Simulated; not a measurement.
# MnCuSe2 (NaFeO2 type): one cell under locks on the spin

What does it cost to force the spins of MnCuSe2 (NaFeO2 type) into other sizes and orders? Cell and atoms stay fixed. This structure was made by substitution into a known type, so it needn't be the compound's stable form.

Method: DFT PBEsol+U (U_eff = 8 eV on Cu d, Mn d), plane waves, PAW.

14 further runs of the same task are left out: 14 that didn't finish.

**1. The structure to begin with**

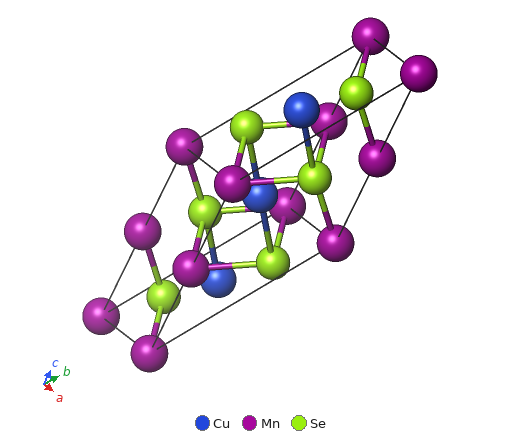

Start, viewed slightly off an axis; copper blue, manganese purple, selenium green. Atoms on the faces are drawn again on the opposite ones.

As a file:

```xyz
8
Lattice="1.8962 1.0948 6.8839 -1.8962 -1.0948 13.7678 0.0000 -4.3791 13.7678" Properties=species:S:1:pos:R:3 pbc="T T T"
Cu    0.0000    0.0000   10.3259
Mn    0.0000    0.0000    0.0000
Se    0.0000    0.0000    5.5078
Se    0.0000    0.0000   15.1439
Cu    0.0000   -2.1895   17.2098
Mn    0.0000   -2.1895    6.8839
Se    0.0000   -2.1895   12.3917
Se    0.0000   -2.1895   22.0278
```

The runs: ferromagnetic start, free, symmetry kept, no search; ferromagnetic start, free, natural orbitals of the symmetric run filled by rank; ferromagnetic start, free, default search; total moment locked, 6.00 μB per cell.

**2. Ferromagnetic start, free, symmetry kept, no search**

Input file input.yaml:

```yaml
crystal:
  lattice:
    - [1.89619309, 1.09476759, 6.8839045]
    - [-1.89619309, -1.09476759, 13.767809]
    - [0.0, -4.37907036, 13.767809]
  atoms:
    - { symbol: Cu, position: [0.5, 0.5, 0.0], spin: 1.0 }
    - { symbol: Mn, position: [0.0, 0.0, 0.0], spin: 5.0 }
    - { symbol: Se, position: [0.2667, 0.2667, 0.0] }
    - { symbol: Se, position: [0.7333, 0.7333, 0.0] }
    - { symbol: Cu, position: [0.5, 0.5, 0.5], spin: 1.0 }
    - { symbol: Mn, position: [0.0, 0.0, 0.5], spin: 5.0 }
    - { symbol: Se, position: [0.2667, 0.2667, 0.5] }
    - { symbol: Se, position: [0.7333, 0.7333, 0.5] }
basis:
  ecutwfc: 420
  ecutrho_ratio: 4
kpoints:
  mp_grid: { grid: [6, 6, 6] }
hamiltonian:
  xc: pbesol
  hubbard:
    sites:
      - { site: 0, l: d, u_eff: 8.0 }
      - { site: 1, l: d, u_eff: 8.0 }
      - { site: 4, l: d, u_eff: 8.0 }
      - { site: 5, l: d, u_eff: 8.0 }
scf:
  occupations: { method: gaussian, width: 0.05 }
  lower_state_search: "off"
  max_iter: 150
output:
  forces: true
  stress: true
  eigenvalues: true
  populations: true
  hubbard:
    sites:
      - { site: 0, l: d }
      - { site: 1, l: d }
      - { site: 4, l: d }
      - { site: 5, l: d }
magnetization:
  spin_polarized: true
```

Started as:

```console
$ dft run input.yaml --threads 4 --pin off --max-ram 6144MiB --backend cpu --events-out ev --progress --plain --runs-dir out
```

The program printed:

```text
Warning: RAYON_NUM_THREADS=4 ignored (pool sized by the plan → 4); use --threads N
basis.fft_grid_basis auto: the FFT boxes are laid along the combinations [[1, 0, 0], [0, 1, -1], [-2, 1, 0]] of the cell's own vectors, 7.224, 3.792 and 6.569 Å long. The dense box has 50×27×45 points. Along the cell's own vectors, as sized, it would have 50×96×100, 7.90 times as many. Of the 8 symmetry operations that the crystal satisfies within crystal.symmetry.tolerance (time reversal apart; of a slab, those that keep its plane) the dense box along the cell's own vectors carries 4, and the one as laid loses 2 of those. basis.fft_grid_basis: typed keeps the cell's own vectors: state it where this run's energies or levels are differenced outside the engine with another run's, or held beside a run that keeps those vectors.
Cu: projections on atomic orbitals take those of the free atom [Ne] 3s2 3p6 3d10 4s1, of charge +0.00 (hamiltonian.pseudopotentials.projection_atoms); the dataset's partial waves leave at most 2.0e-6 of an orbital's norm unspanned inside its sphere
Mn: projections on atomic orbitals take those of the free atom [Ne] 3s2 3p6 3d5 4s2, of charge +0.00 (hamiltonian.pseudopotentials.projection_atoms); the dataset's partial waves leave at most 9.0e-7 of an orbital's norm unspanned inside its sphere
Se: projections on atomic orbitals take those of the free atom [Ar] 3d10 4s2 4p4, of charge +0.00 (hamiltonian.pseudopotentials.projection_atoms); the dataset's partial waves leave at most 2.3e-6 of an orbital's norm unspanned inside its sphere
Engine: dft, aarch64-unknown-linux-gnu
Pseudopotentials: kind: paw
Pseudopotential: Cu, paw, valence charge 19, recommended cutoff 420 eV (normal), Cu.paw
Pseudopotential: Mn, paw, valence charge 15, recommended cutoff 420 eV (normal), Mn.paw
Pseudopotential: Se, paw, valence charge 16, recommended cutoff 420 eV (normal), Se.paw
Functional definition: PBEsol
  exchange = pbesol_x
  correlation = pbesol_c
Crystal: 8 atoms, lattice volume = 171.483 Å³
Basis set: ecut = 420 eV, 3359 PW (Γ), FFT grids on a1, a2−a3, −2a1+a2, exchange–correlation on 100×54×90 points (8 copies of the dense FFT grid, shifted against one another)
Bands: 87, of which v1, the nominal top of the filled ones, is band 66 counted from 1 (65 counted from 0)
Symmetry: 8 space group operations
Space group: R-3m (ITA 166), of the structure as read, at distance tolerance 5.6e-5 Å
Magnetic group: BNS 166.97 (UNI 1327), of the structure as read, at distance tolerance 5.6e-5 Å
k-points: 80 of 216
Non-local potential: Cu, projectors of the file, l = 0: 3, l = 1: 2, l = 2: 3, l = 3: 1
Non-local potential: Mn, projectors of the file, l = 0: 3, l = 1: 2, l = 2: 3, l = 3: 1
Non-local potential: Se, projectors of the file, l = 0: 2, l = 1: 2, l = 2: 3, l = 3: 1
PAW form: soft (Blöchl's): semilocal exchange-correlation on the pseudo side does not see the compensation charge
PAW frozen core: Cu, regenerated for the run's functional, and the local potential with it (the file was generated under x = pbe(κ = 0.804, μ = 0.2195149727645171), c = pbe(β = 0.06672455060314922))
PAW frozen core: Mn, regenerated for the run's functional, and the local potential with it (the file was generated under x = pbe(κ = 0.804, μ = 0.2195149727645171), c = pbe(β = 0.06672455060314922))
PAW frozen core: Se, regenerated for the run's functional, and the local potential with it (the file was generated under x = pbe(κ = 0.804, μ = 0.2195149727645171), c = pbe(β = 0.06672455060314922))
PAW one-centre angular grid: Cu, 590 points (default); XC on 64 Gauss nodes
PAW one-centre angular grid: Mn, 590 points (default); XC on 64 Gauss nodes
PAW one-centre angular grid: Se, 590 points (default); XC on 64 Gauss nodes
Initial density: superposition of atomic densities (chi_scale 0.1, normalization cell, long waves kept (reshape's long-wave potential 0.14 eV rms))
Starting moments: Σ|m| = 12 μB on 4 of 8 sites
Initial wavefunctions: pseudopotential atomic-orbital guess
Functional: x = pbesol(κ = 0.804, μ = 0.12345679012345678), c = pbesol(β = 0.046)
SCF iter   1: F=—  HF=-42609.605653 eV  |F-HF|=—  |Δ(HF+E_count)|=         —  Δρ=8.44e-2 (↑6.32e-2 ↓8.44e-2)  dr2=2.86e1  dr2_m=4.29e0  M=8.486 μB ∫|m|=9.225 μB  β_m=0.30  ethr=3.10e-3  ⟨swp⟩=5.6  Hψ=47616  notcnv=0  defer=87
preconditioner: auto → Kerker (q_TF=auto, 2.612 Å⁻¹)  [metal: Δε(μ)=0.015 eV  Ē_g=10.660 eV  σ=0.050 eV  W_gap=0.16  n_scr=56 (ndim 8)  ℏωp=22.0 eV  f_vac=0.029  D(μ)=3.24/eV (n_scr^D=14)]
spin=Collinear: Kerker preconditioning applied to the charge; magnetization (m = ρ↑ − ρ↓) channel mixes plain (no charge-response kernel on spin).
SCF iter   2: F=—  HF=-42607.024437 eV  |F-HF|=—  |Δ(HF+E_count)|=    2.58e0  Δρ=4.78e-2 (↑4.11e-2 ↓4.78e-2)  dr2=8.56e0  dr2_m=2.34e0  M=8.378 μB ∫|m|=9.930 μB  β_m=0.30  ethr=3.10e-3  ⟨swp⟩=2.9  Hψ=28410  notcnv=0  defer=1871
SCF iter   3: F=—  HF=-42606.128725 eV  |F-HF|=—  |Δ(HF+E_count)|=   8.96e-1  Δρ=3.22e-2 (↑3.22e-2 ↓2.98e-2)  dr2=2.08e0  dr2_m=1.38e0  M=8.154 μB ∫|m|=10.363 μB  β_m=0.30  ethr=3.10e-3  ⟨swp⟩=3.1  Hψ=19920  notcnv=0  defer=1855
SCF iter   4: F=—  HF=-42606.074460 eV  |F-HF|=—  |Δ(HF+E_count)|=   5.43e-2  Δρ=2.51e-2 (↑2.51e-2 ↓2.16e-2)  dr2=4.74e-1  dr2_m=7.54e-1  M=8.062 μB ∫|m|=10.640 μB  β_m=0.30  ethr=1.57e-3  ⟨swp⟩=3.0  Hψ=21374  notcnv=0  defer=1829
SCF iter   5: F=—  HF=-42606.137074 eV  |F-HF|=—  |Δ(HF+E_count)|=   6.26e-2  Δρ=1.60e-2 (↑1.60e-2 ↓1.57e-2)  dr2=1.09e-1  dr2_m=3.80e-1  M=8.047 μB ∫|m|=10.744 μB  β_m=0.30  ethr=3.59e-4  ⟨swp⟩=2.7  Hψ=21443  notcnv=0  defer=1851
SCF iter   6: F=—  HF=-42606.179781 eV  |F-HF|=—  |Δ(HF+E_count)|=   4.27e-2  Δρ=1.21e-2 (↑1.14e-2 ↓1.21e-2)  dr2=1.23e-1  dr2_m=1.93e-1  M=8.046 μB ∫|m|=10.778 μB  β_m=0.30  ethr=8.23e-5  ⟨swp⟩=3.2  Hψ=24872  notcnv=0  defer=1851
SCF iter   7: F=—  HF=-42606.200346 eV  |F-HF|=—  |Δ(HF+E_count)|=   2.06e-2  Δρ=8.76e-3 (↑7.85e-3 ↓8.76e-3)  dr2=1.07e-2  dr2_m=1.06e-1  M=8.023 μB ∫|m|=10.853 μB  β_m=0.30  ethr=8.23e-5  ⟨swp⟩=2.2  Hψ=20142  notcnv=0  defer=1829
Mixer restart at iter 7: flushing history
spin-set hold released at iteration 7 (site moments contracting): the magnetisation degrees of freedom join the quasi-Newton model from the next iteration; the mixer history was flushed
SCF iter   8: F=—  HF=-42606.222734 eV  |F-HF|=—  |Δ(HF+E_count)|=   2.24e-2  Δρ=6.48e-3 (↑5.75e-3 ↓6.48e-3)  dr2=7.90e-3  dr2_m=5.68e-2  M=8.013 μB ∫|m|=10.903 μB  β_m=0.65  ethr=8.07e-6  ⟨swp⟩=1.6  Hψ=18011  notcnv=0  defer=1829
SCF iter   9: F=—  HF=-42606.250582 eV  |F-HF|=—  |Δ(HF+E_count)|=   2.78e-2  Δρ=6.99e-4 (↑6.99e-4 ↓4.03e-4)  dr2=1.30e-3  dr2_m=1.86e-4  M=8.000 μB ∫|m|=11.045 μB  β_m=0.62  ethr=5.99e-6  ⟨swp⟩=2.2  Hψ=23630  notcnv=0  defer=1829
SCF iter  10: F=—  HF=-42606.250740 eV  |F-HF|=—  |Δ(HF+E_count)|=   1.58e-4  Δρ=2.61e-4 (↑1.74e-4 ↓2.61e-4)  dr2=4.11e-4  dr2_m=3.54e-5  M=8.000 μB ∫|m|=11.056 μB  β_m=0.81  ethr=9.87e-7  ⟨swp⟩=2.0  Hψ=20521  notcnv=0  defer=1829
SCF iter  11: F=—  HF=-42606.250998 eV  |F-HF|=—  |Δ(HF+E_count)|=   2.58e-4  Δρ=3.62e-4 (↑3.62e-4 ↓2.82e-4)  dr2=4.93e-4  dr2_m=8.38e-6  M=8.000 μB ∫|m|=11.068 μB  β_m=0.65  ethr=3.11e-7  ⟨swp⟩=2.0  Hψ=22633  notcnv=0  defer=1829
SCF iter  12: F=—  HF=-42606.250848 eV  |F-HF|=—  |Δ(HF+E_count)|=   1.50e-4  Δρ=7.00e-5 (↑7.00e-5 ↓6.98e-5)  dr2=6.15e-5  dr2_m=1.68e-6  M=8.000 μB ∫|m|=11.072 μB  β_m=0.83  ethr=3.11e-7  ⟨swp⟩=2.0  Hψ=22553  notcnv=0  defer=1829
SCF iter  13: F=—  HF=-42606.250853 eV  |F-HF|=—  |Δ(HF+E_count)|=   5.63e-6  Δρ=5.94e-5 (↑5.94e-5 ↓3.51e-5)  dr2=2.52e-5  dr2_m=7.83e-7  M=8.000 μB ∫|m|=11.072 μB  β_m=0.91  ethr=4.66e-8  ⟨swp⟩=2.0  Hψ=16088  notcnv=0  defer=1829
SCF iter  14: F=—  HF=-42606.250852 eV  |F-HF|=—  |Δ(HF+E_count)|=   1.70e-6  Δρ=1.49e-5 (↑1.49e-5 ↓1.30e-5)  dr2=5.58e-6  dr2_m=6.77e-8  M=8.000 μB ∫|m|=11.071 μB  β_m=0.96  ethr=1.91e-8  ⟨swp⟩=2.3  Hψ=17694  notcnv=0  defer=1829
SCF iter  15: F=—  HF=-42606.250851 eV  |F-HF|=—  |Δ(HF+E_count)|=   5.32e-7  Δρ=7.74e-6 (↑6.77e-6 ↓7.74e-6)  dr2=6.42e-7  dr2_m=1.27e-8  M=8.000 μB ∫|m|=11.071 μB  β_m=0.97  ethr=4.23e-9  ⟨swp⟩=2.0  Hψ=15524  notcnv=0  defer=1829
SCF iter  16: F=—  HF=-42606.250851 eV  |F-HF|=—  |Δ(HF+E_count)|=   9.82e-8  Δρ=5.60e-6 (↑5.60e-6 ↓2.45e-6)  dr2=1.77e-7  dr2_m=8.58e-9  M=8.000 μB ∫|m|=11.071 μB  β_m=0.79  ethr=4.86e-10  ⟨swp⟩=2.0  Hψ=21044  notcnv=0  defer=1829
SCF iter  17: F=-42606.250851 eV  HF=-42606.250851 eV  |F-HF|=6.55e-9  |Δ(HF+E_count)|=   9.16e-8  Δρ=1.37e-6 (↑1.37e-6 ↓1.05e-6)  dr2=1.47e-8  dr2_m=8.61e-10  M=8.000 μB ∫|m|=11.071 μB  ethr=7.58e-11  ⟨swp⟩=10.6  Hψ=66202  notcnv=0
SCF 1 converged in 17 iterations: F = -42606.250851 eV  dr2 = 1.47e-8
SCF converged after 17 iterations
Magnetization: 8.0004 μB (70.0002 up, 61.9998 down)
Absolute magnetization: 11.0060 μB (∫|ρ↑−ρ↓|, with the PAW one-centre terms)
Spin contamination: 1.4282 ħ² per cell (⟨S²⟩ above its minimum at these occupations)
Per-site moments (μB) at R_I (Å): [(0.0068241704285051386, 1.241744274934926), (4.406634950771149, 1.0667488391077709), (-0.2740430032041291, 1.0667488391077713), (-0.2740430032041291, 1.0667488391077709), (0.006824170428505238, 1.241744274934926), (4.406634950771149, 1.0667488391077709), (-0.274043003204129, 1.0667488391077713), (-0.274043003204129, 1.0667488391077709)]
Free energy (F): -42606.250851 eV
Harris-Foulkes:  -42606.250851 eV  (|F-HF|=6.55e-9)
Internal energy: -42606.248289 eV  (E = F + TS)
E sigma→0 (E₀):  -42606.249570 eV
Entropy (-TS):   -0.002562 eV (-0.320 meV/atom)
Fermi energy:    8.511440 eV
--- Per-component energies (eV) ---
  E_band       = -3200.640291
  E_kinetic    = 1667.605449
  E_local      = -24213.283494  (includes V_loc(G=0)·N_el)
  E_nonlocal   = -1033.795251
  E_hartree    = 11051.585801
  E_xc         = -801.598701
  E_vxc        = -892.615893  (∫ρ·V_xc dr)
  E_hubbard    = 2.966060  (on-site DFT+U / exact-exchange correction)
  E_vhub       = -115.408126  (the Hubbard potential's part of the band-sum identity)
  E_paw        = -13317.838810  (= ΣΔE_a)
  E_vpaw       = -716.306390  (= ΣTr[D̂ρ^β])
  E_aug_tail   = -0.002017  (compensation charges beyond the density's cutoff)
  E_ewald      = -15966.672833
  E_core_change = 4.785507  (= ΣΔE_core)
  E_smearing   = -0.002562  (= −TS)
  E_closure    = 0.000000  (closes the sum)
  Σ components = -42606.250851   (vs F -42606.250851, Δ=0.00e0)
--- Forces (eV/Å), atoms counted from 1 ---
  atom   1  Cu     0.00000000    -0.00000000    -0.00000000
  atom   2  Mn     0.00000000    -0.00000000    -0.00000000
  atom   3  Se     0.01305457     0.00753706    -1.85070571
  atom   4  Se    -0.01305457    -0.00753706     1.85070571
  atom   5  Cu     0.00000000    -0.00000000    -0.00000000
  atom   6  Mn     0.00000000    -0.00000000    -0.00000000
  atom   7  Se     0.01305457     0.00753706    -1.85070571
  atom   8  Se    -0.01305457    -0.00753706     1.85070571
  max |Σ_I F_I| component: 2.22e-16 eV/Å
--- Stress (GPa, compression-positive) ---
        0.004120      -0.170648      -0.000311
       -0.170648       0.201168      -0.000180
       -0.000311      -0.000180      -3.577280
  P = ⅓ Tr σ = -1.1240 GPa (-11.240 kbar)
--- Band table (eV; the first three rows and the last of 160) ---
  k-point 0 ↑: bands = ["-100.9543", "-100.9543", "-73.2842", "-73.2841", "-58.5488", "-58.5485", "-58.5466", "-58.5465", "-58.5406", "-58.5406", "-42.1436", "-42.1409", "-42.1365", "-42.1354", "-42.1352", "-42.1343", "-38.4757", "-38.4755", "-38.4741", "-38.4739", "-38.4731", "-38.4726", "-38.4726", "-38.4722", "-38.4686", "-38.4678", "-38.4674", "-38.4667", "-38.4582", "-38.4573", "-38.4572", "-38.4571", "-38.4571", "-38.4571", "-38.4563", "-38.4562", "-4.8605", "-3.8335", "-3.5635", "-3.5126", "0.7979", "0.9070", "1.0102", "1.0216", "1.2374", "1.3812", "1.4440", "1.4568", "1.6186", "2.1945", "3.6172", "3.8991", "4.2001", "4.2841", "4.2863", "4.3599", "4.3761", "4.4340", "4.4398", "4.4540", "4.5429", "4.5432", "4.8498", "6.6769", "6.6814", "7.9486", "8.5488", "8.5499", "9.0786", "9.3310", "9.3735", "9.3740", "9.7394", "9.8668", "11.9933", "12.8559", "14.2026", "14.2151", "15.2164", "15.2570", "15.2598", "15.3836", "16.9291", "17.8800", "18.3355", "18.3377", "18.6113"]
  k-point 1 ↑: bands = ["-100.9543", "-100.9543", "-73.2842", "-73.2840", "-58.5488", "-58.5485", "-58.5467", "-58.5466", "-58.5406", "-58.5406", "-42.1434", "-42.1410", "-42.1371", "-42.1361", "-42.1352", "-42.1344", "-38.4756", "-38.4754", "-38.4742", "-38.4740", "-38.4730", "-38.4727", "-38.4726", "-38.4723", "-38.4683", "-38.4676", "-38.4675", "-38.4670", "-38.4580", "-38.4574", "-38.4573", "-38.4571", "-38.4570", "-38.4569", "-38.4562", "-38.4561", "-4.6835", "-3.7553", "-3.5963", "-3.5518", "0.9204", "0.9907", "1.0470", "1.1177", "1.2602", "1.4006", "1.4291", "1.4966", "1.6292", "2.1205", "3.6949", "3.9981", "4.2347", "4.2455", "4.2513", "4.3339", "4.3436", "4.3852", "4.4042", "4.4091", "4.6120", "4.7315", "4.8656", "6.0472", "6.9682", "7.1978", "7.6347", "8.1963", "8.4322", "8.7152", "8.8502", "8.9088", "10.3941", "10.9445", "12.7409", "13.8813", "13.8894", "14.3211", "15.0559", "15.4323", "16.0789", "16.4505", "16.6603", "17.4007", "17.4035", "17.9948", "18.2248"]
  k-point 2 ↑: bands = ["-100.9542", "-100.9542", "-73.2841", "-73.2839", "-58.5487", "-58.5485", "-58.5468", "-58.5467", "-58.5406", "-58.5406", "-42.1428", "-42.1414", "-42.1382", "-42.1376", "-42.1351", "-42.1346", "-38.4753", "-38.4752", "-38.4742", "-38.4741", "-38.4728", "-38.4727", "-38.4727", "-38.4724", "-38.4680", "-38.4677", "-38.4676", "-38.4672", "-38.4577", "-38.4576", "-38.4575", "-38.4572", "-38.4565", "-38.4565", "-38.4560", "-38.4560", "-4.2349", "-3.6454", "-3.6435", "-3.6190", "1.0386", "1.1317", "1.1395", "1.1616", "1.2764", "1.4269", "1.4347", "1.7467", "1.8696", "1.8781", "3.7463", "4.0639", "4.1369", "4.1584", "4.1742", "4.2865", "4.3061", "4.3712", "4.3989", "4.4299", "4.7220", "4.9817", "5.6152", "5.6837", "5.8287", "6.1660", "6.3198", "7.7176", "7.8124", "7.8612", "8.2485", "9.0595", "11.4843", "11.8687", "12.9802", "13.8525", "14.0035", "14.6861", "15.3118", "15.7739", "15.8519", "15.9904", "16.1814", "17.2257", "17.2817", "17.6325", "17.8774"]
  k-point 79 ↓: bands = ["-100.9989", "-100.9989", "-68.4466", "-68.4466", "-58.5905", "-58.5905", "-58.5859", "-58.5859", "-58.5855", "-58.5855", "-38.5258", "-38.5258", "-38.5239", "-38.5239", "-38.5207", "-38.5207", "-38.5203", "-38.5203", "-38.5171", "-38.5171", "-38.5135", "-38.5135", "-38.5102", "-38.5102", "-38.5097", "-38.5097", "-38.5079", "-38.5079", "-38.5076", "-38.5076", "-37.3877", "-37.3877", "-37.3764", "-37.3764", "-37.3692", "-37.3692", "-4.5144", "-4.5144", "-3.6718", "-3.6718", "3.7887", "3.7887", "4.1395", "4.1395", "4.2303", "4.2303", "4.2429", "4.2429", "4.3907", "4.3907", "4.8443", "4.8443", "5.6767", "5.6767", "6.0591", "6.0591", "7.0424", "7.0424", "7.4596", "7.4596", "7.7491", "7.7491", "10.9004", "10.9004", "12.6411", "12.6411", "13.5020", "13.5020", "13.6410", "13.6410", "13.6673", "13.6673", "13.7352", "13.7352", "14.2347", "14.2347", "14.9627", "14.9627", "16.1909", "16.1909", "16.6121", "16.6121", "16.8795", "16.8795", "17.5464", "17.5464", "18.5208"]
Occupation matrices written to <dir>
--- Löwdin populations: 8 sites ---
  site symbol       q [e]    m [muB]
     0     Cu     18.5376     0.0461
     1     Mn     13.8238     4.6984
     2     Se     16.6979    -0.3999
     3     Se     16.6979    -0.3999
     4     Cu     18.5376     0.0461
     5     Mn     13.8238     4.6984
     6     Se     16.6979    -0.3999
     7     Se     16.6979    -0.3999
  spilling = 0.003679 (of n_electrons = 132.000000)
--- Occupation matrices: 4 shells (run DFT+U table (all-electron-ortho-atomic); ε = 1.23e-3) ---
  Cu0 d_3D: site group D3d (-3m); on the run's cell C2h (2/m)
  Cu0 d_3D up     Tr n = 4.9688  λ = 0.987 0.988 0.998 0.998 0.998  [2× yz 0.40 Eg(1.00)/Ag(0.50) | 3× z2 0.33 Eg(0.67)/Ag(0.67)]
  Cu0 d_3D dn     Tr n = 4.9908  λ = 0.998 0.998 0.998 0.999 0.999  [5× z2 0.20 Eg(0.80)/Ag(0.60)]
  Mn1 d_3D: site group D3d (-3m); on the run's cell C2h (2/m)
  Mn1 d_3D up     Tr n = 4.9243  λ = 0.965 0.968 0.997 0.997 0.997  [xz 0.48 (Eg 1.00) Eg(1.00)/Ag(1.00) | yz 0.47 (Eg 1.00) Eg(1.00)/Bg(1.00) | 3× z2 0.33 (T2g 1.00) Eg(0.67)/Ag(0.67)]
  Mn1 d_3D dn     Tr n = 0.2837  λ = 0.018 0.020 0.020 0.112 0.112  [z2 1.00 (T2g 1.00) A1g(1.00)/Ag(1.00) | 2× x2-y2 0.31 (T2g 1.00) Eg(1.00)/Ag(0.50) | 2× yz 0.31 (Eg 1.00) Eg(1.00)/Ag(0.50)]
  Cu4 d_3D: site group D3d (-3m); on the run's cell C2h (2/m)
  Cu4 d_3D up     Tr n = 4.9688  λ = 0.987 0.988 0.998 0.998 0.998  [2× yz 0.40 Eg(1.00)/Ag(0.50) | 3× z2 0.33 Eg(0.67)/Ag(0.67)]
  Cu4 d_3D dn     Tr n = 4.9908  λ = 0.998 0.998 0.998 0.999 0.999  [5× z2 0.20 Eg(0.80)/Ag(0.60)]
  Mn5 d_3D: site group D3d (-3m); on the run's cell C2h (2/m)
  Mn5 d_3D up     Tr n = 4.9243  λ = 0.965 0.968 0.997 0.997 0.997  [xz 0.48 (Eg 1.00) Eg(1.00)/Ag(1.00) | yz 0.47 (Eg 1.00) Eg(1.00)/Bg(1.00) | 3× z2 0.33 (T2g 1.00) Eg(0.67)/Ag(0.67)]
  Mn5 d_3D dn     Tr n = 0.2837  λ = 0.018 0.020 0.020 0.112 0.112  [z2 1.00 (T2g 1.00) A1g(1.00)/Ag(1.00) | 2× x2-y2 0.31 (T2g 1.00) Eg(1.00)/Ag(0.50) | 2× yz 0.31 (Eg 1.00) Eg(1.00)/Ag(0.50)]
  Tr n, λ and their labels are of the run-group-symmetrised matrices; stabiliser: 8 of 16 elements of G0×{1,Θ} (closed), max defect 5.2e-15 at τ = 2.6e-4
```

Wall time 2.7 min (4 threads of Arm Neoverse N1, shared host); peak memory 2.1 GiB.

End state: no gap, pressure -1.1 GPa, moments in spheres Mn 4.41; Se -0.27 μB, largest force component 1.85 eV/Å, 8 symmetry operations imposed.

How the shells are filled (orbitals counted by the eigenvalues of the occupation matrices):

| shell | channel | electrons | over 0.8 | 0.2 to 0.8 | under 0.2 |
| --- | --- | --- | --- | --- | --- |
| Cu 3d (atom 1) | up | 4.97 | 5 | 0 | 0 |
| Cu 3d (atom 1) | down | 4.99 | 5 | 0 | 0 |
| Mn 3d (atom 2) | up | 4.92 | 5 | 0 | 0 |
| Mn 3d (atom 2) | down | 0.28 | 0 | 0 | 5 |

(Part 1 of 4 ends here.)
